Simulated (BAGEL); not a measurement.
**[GeH5]− (SMILES [H][Ge-]([H])([H])([H])[H]): FCI/STO-3G (density fitting with qzvpp-jkfit)**

What is the energy change on altering one bond length of [GeH5]− at FCI/STO-3G (density fitting with qzvpp-jkfit)? 

The results are computed with BAGEL 1.2.2.

5 further runs of the same task are left out: 5 that didn't finish.

## (1) The molecule

[GeH5]− has 6 atoms, charge -1, and is taken as a singlet. As SMILES, `[H][Ge-]([H])([H])([H])[H]`. Geometry: a GFN2-xTB relaxation, a rough one for these elements and not checked as a minimum.

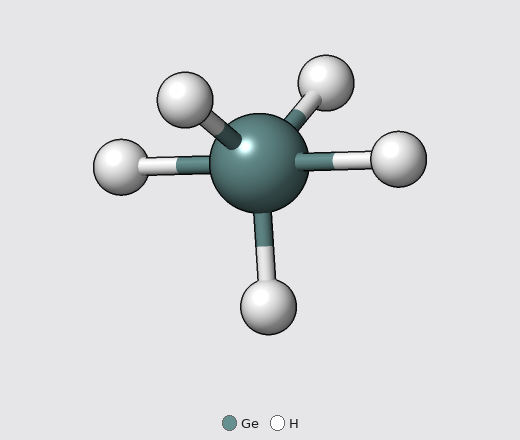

The structure, seen from a chosen angle (germanium teal, hydrogen white).

## (2) A single-point energy at FCI/STO-3G (density fitting with qzvpp-jkfit)

job.json reads:

```json
{ "bagel" : [

{
  "title" : "molecule",
  "basis" : "sto-3g",
  "df_basis" : "qzvpp-jkfit",
  "angstrom" : "true",
  "geometry" : [
    { "atom" : "Ge", "xyz" : [    0.000170,   -0.001050,    0.006590 ] },
    { "atom" : "H", "xyz" : [   -0.023480,   -0.005740,    1.768690 ] },
    { "atom" : "H", "xyz" : [    0.022000,    0.009450,   -1.774870 ] },
    { "atom" : "H", "xyz" : [    1.514900,    0.010990,    0.015670 ] },
    { "atom" : "H", "xyz" : [   -0.767040,    1.304120,    0.000050 ] },
    { "atom" : "H", "xyz" : [   -0.746540,   -1.317780,   -0.016130 ] }
  ]
},
{ "title" : "hf", "charge" : -1 },
{ "title" : "fci", "nstate" : 1, "charge" : -1, "ncore" : 9 }

]}
```

Run with:

```console
BAGEL_NUM_THREADS=1 BAGEL job.json > job.out
```

The log of the run:

```text
* using 1 threads per process

  ===============================================================
  ===============================================================

  *** Geometry ***

  { "atom" : "Ge", "xyz" : [      0.000321,     -0.001984,      0.012453 ] },
  { "atom" : "H", "xyz" : [     -0.044371,     -0.010847,      3.342340 ] },
  { "atom" : "H", "xyz" : [      0.041574,      0.017858,     -3.354018 ] },
  { "atom" : "H", "xyz" : [      2.862746,      0.020768,      0.029612 ] },
  { "atom" : "H", "xyz" : [     -1.449496,      2.464430,      0.000094 ] },
  { "atom" : "H", "xyz" : [     -1.410756,     -2.490243,     -0.030481 ] },

  Number of auxiliary basis functions:      356

  Since a DF basis is specified, we compute 2- and 3-index integrals:
    o Being stored without compression. Storage requirement is 0.002 GB

  Number of basis functions:       23
  Number of electrons      :       37

    * METHOD: MOLECULE                             0.07

  *** RHF ***

  === Nuclear Repulsion ===
    54.7797144814

      * DIIS with orbital gradients will be used.

  === RHF iteration (sto-3g) ===
      0      -2054.35570138          0.00503259           0.01
      1      -2054.36515481          0.00102549           0.01
      2      -2054.36556203          0.00016413           0.01
      3      -2054.36557366          0.00001830           0.01
      4      -2054.36557380          0.00000171           0.01
      5      -2054.36557381          0.00000013           0.01
      6      -2054.36557381          0.00000003           0.01
      7      -2054.36557381          0.00000000           0.01
    * SCF iteration converged.

    * Permanent dipole moment:
           (   -0.000940,     0.006065,    -0.055048) a.u.

    * METHOD: HF                                   0.12

  ---------------------------
        FCI calculation
  ---------------------------

  Performs exactly the same way as Knowles & Handy 1984 CPL

  o alpha-beta strings
      length:          2002
  o size of the space
      determinant space:  1002001
      spin-adapted space: 273273

  o single displacement lists (alpha)
      length:         50050
  o single displacement lists (beta)
      length:         50050

     guess   0:   closed 1111111111....       open ..............

  === FCI iteration ===

      0  0     -2054.36557381     3.08e-04      2.81
      1  0     -2054.43508838     9.87e-05      2.49
      2  0     -2054.43984749     2.91e-05      2.41
      3  0     -2054.44021574     8.12e-06      2.47
      4  0     -2054.44024358     2.51e-06      2.51
      5  0     -2054.44024608     7.41e-07      2.45
      6  0     -2054.44024630     2.20e-07      2.42
      7  0     -2054.44024632     6.86e-08      2.43
      8  0     -2054.44024632     1.90e-08      2.40
      9  0     -2054.44024632     5.22e-09      2.44
     10  0     -2054.44024632     1.49e-09      2.68
     11  0     -2054.44024632     4.32e-10      2.82
     12  0     -2054.44024632     1.27e-10      2.72
     13  0 *   -2054.44024632     4.32e-11      2.43

     * ci vector, state   0, <S^2> = 0.0000
       2222222222....    -0.9688534469
       222222222.2...     0.0639590576
       222222222..2..     0.0635407588
       222222.222..2.     0.0518969650

    * METHOD: FCI                                 36.11

  ===============================================================
```

Wall time 37 s (1 thread of AMD EPYC 7B13 (Zen 3), shared host); peak memory 1.9 GiB.

## (3) The distorted shape at the same level

input.json reads:

```json
{ "bagel" : [

{
  "title" : "molecule",
  "basis" : "sto-3g",
  "df_basis" : "qzvpp-jkfit",
  "angstrom" : true,
  "geometry" : [
    { "atom" : "Ge", "xyz" : [    0.896240,    1.579058,    0.033855 ] },
    { "atom" : "H", "xyz" : [    0.872590,    1.574368,    1.795955 ] },
    { "atom" : "H", "xyz" : [    0.918070,    1.589558,   -1.747605 ] },
    { "atom" : "H", "xyz" : [    2.410970,    1.591098,    0.042935 ] },
    { "atom" : "H", "xyz" : [    0.129030,    2.884228,    0.027315 ] },
    { "atom" : "H", "xyz" : [   -0.746540,   -1.317780,   -0.016130 ] }
  ]
},
{
  "title" : "hf",
  "charge" : -1
},
{
  "title" : "fci",
  "nstate" : 1,
  "charge" : -1,
  "ncore" : 9
}

]}
```

Run with:

```console
BAGEL_NUM_THREADS=1 BAGEL input.json > input.out
```

The log of the run:

```text
* using 1 threads per process

  ===============================================================
  ===============================================================

  *** Geometry ***

  { "atom" : "Ge", "xyz" : [      1.693648,      2.983987,      0.063977 ] },
  { "atom" : "H", "xyz" : [      1.648956,      2.975124,      3.393863 ] },
  { "atom" : "H", "xyz" : [      1.734901,      3.003829,     -3.302495 ] },
  { "atom" : "H", "xyz" : [      4.556073,      3.006739,      0.081135 ] },
  { "atom" : "H", "xyz" : [      0.243831,      5.450401,      0.051618 ] },
  { "atom" : "H", "xyz" : [     -1.410756,     -2.490243,     -0.030481 ] },

  Number of auxiliary basis functions:      356

  Since a DF basis is specified, we compute 2- and 3-index integrals:
    o Being stored without compression. Storage requirement is 0.002 GB

  Number of basis functions:       23
  Number of electrons      :       37

    * METHOD: MOLECULE                             0.08

  *** RHF ***

  === Nuclear Repulsion ===
    48.3479810381

      * DIIS with orbital gradients will be used.

  === RHF iteration (sto-3g) ===
      0      -2054.08933200          0.00629800           0.01
      1      -2054.13006015          0.00400640           0.01
      2      -2054.13578816          0.00097929           0.01
      3      -2054.13616027          0.00016391           0.01
      4      -2054.13617105          0.00006249           0.01
      5      -2054.13617268          0.00001228           0.01
      6      -2054.13617274          0.00000226           0.01
      7      -2054.13617274          0.00000027           0.01
      8      -2054.13617274          0.00000006           0.01
      9      -2054.13617274          0.00000002           0.01
     10      -2054.13617274          0.00000000           0.01
    * SCF iteration converged.

    * Permanent dipole moment:
           (   -1.515139,    -2.667973,    -0.072365) a.u.

    * METHOD: HF                                   0.14

  ---------------------------
        FCI calculation
  ---------------------------

  Performs exactly the same way as Knowles & Handy 1984 CPL

  o alpha-beta strings
      length:          2002
  o size of the space
      determinant space:  1002001
      spin-adapted space: 273273

  o single displacement lists (alpha)
      length:         50050
  o single displacement lists (beta)
      length:         50050

     guess   0:   closed 1111111111....       open ..............

  === FCI iteration ===

      0  0     -2054.13617274     3.29e-04      2.77
      1  0     -2054.24400697     1.60e-04      2.53
      2  0     -2054.27017712     1.26e-04      2.56
      3  0     -2054.28751037     8.23e-05      2.57
      4  0     -2054.29357702     4.48e-05      2.61
      5  0     -2054.29474212     1.63e-05      2.47
      6  0     -2054.29488003     5.57e-06      2.52
      7  0     -2054.29489631     2.03e-06      2.97
      8  0     -2054.29489826     6.72e-07      3.15
      9  0     -2054.29489847     2.31e-07      2.96
     10  0     -2054.29489850     1.06e-07      2.63
     11  0     -2054.29489850     4.95e-08      2.50
     12  0     -2054.29489850     2.06e-08      2.50
     13  0     -2054.29489850     8.02e-09      2.39
     14  0     -2054.29489850     2.82e-09      2.47
     15  0     -2054.29489850     1.02e-09      2.44
     16  0     -2054.29489850     3.53e-10      2.47
     17  0     -2054.29489850     1.28e-10      2.57
     18  0 *   -2054.29489850     4.72e-11      2.34

     * ci vector, state   0, <S^2> = -0.0000
       2222222222....     0.7268037424
       222222222.2...    -0.4607574428
       222222222ab...     0.3046536263
       222222222ba...     0.3046536263
       2222222b2aa.b.    -0.0608949114
       2222222a2bb.a.    -0.0608949114
       22222222b2a...     0.0539269191
       22222222a2b...     0.0539269191

    * METHOD: FCI                                 50.07

  ===============================================================
```

Wall time 51 s (1 thread of AMD EPYC 7B13 (Zen 3), shared host); peak memory 1.9 GiB.

## (4) What came out

Level: FCI/STO-3G (density fitting with qzvpp-jkfit), 9 core orbitals frozen.

| quantity | value |
| --- | --- |
| first shape: total energy | -2054.44025 Eh |
| distorted shape: total energy | -2054.29490 Eh |
| energy change with the Ge1–H6 bond stretched from 1.514 to 3.331 Å | 3.955 eV |

With the Ge1–H6 bond stretched from 1.514 to 3.331 Å the energy rises by 3.96 eV (382 kJ/mol). The first shape isn't relaxed at this level, so the change isn't measured from a minimum. The minimal basis adds a large error of its own.
